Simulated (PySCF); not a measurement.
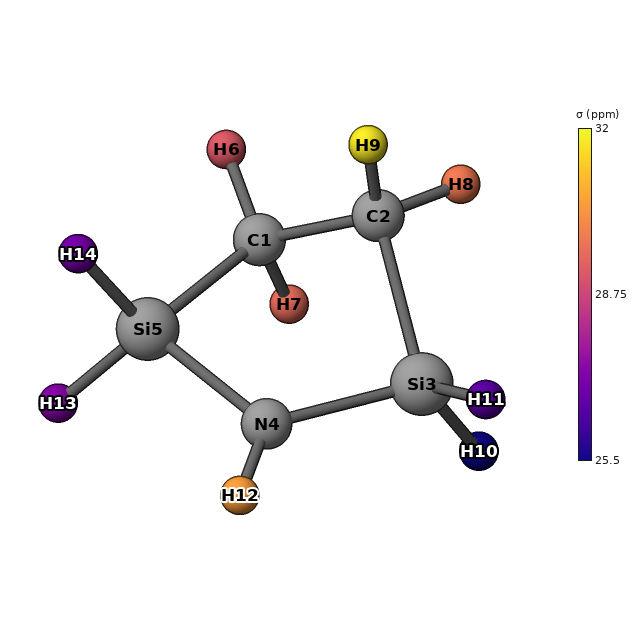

Atoms are coloured by their isotropic NMR shieldings (H only, the others grey). Geometry: a distorted geometry made from a computed GFN2-xTB structure, not a minimum. Properties computed with GIAO PBE0/pcSseg-1 NMR shielding, non-relativistic, gas phase (PySCF 2.14.0).

Which H atom is the most shielded (lowest chemical shift)?

Answer. H9 (31.72 ppm).

Which H atom is the least shielded (highest chemical shift)?

Answer. H10 (25.51 ppm).

How wide is the range of H shifts?

Answer. 6.21 ppm.

List the isotropic NMR shieldings of the H atoms.

| atom | σ (ppm) |
| --- | --- |
| H6 | 29.22 |
| H7 | 29.57 |
| H8 | 29.85 |
| H9 | 31.72 |
| H10 | 25.51 |
| H11 | 26.60 |
| H12 | 30.50 |
| H13 | 27.24 |
| H14 | 26.98 |

The PBE0/pcSseg-1 NMR shielding run behind this (14 atoms in its input) took 17 s (wall time) on one thread (processor not recorded).
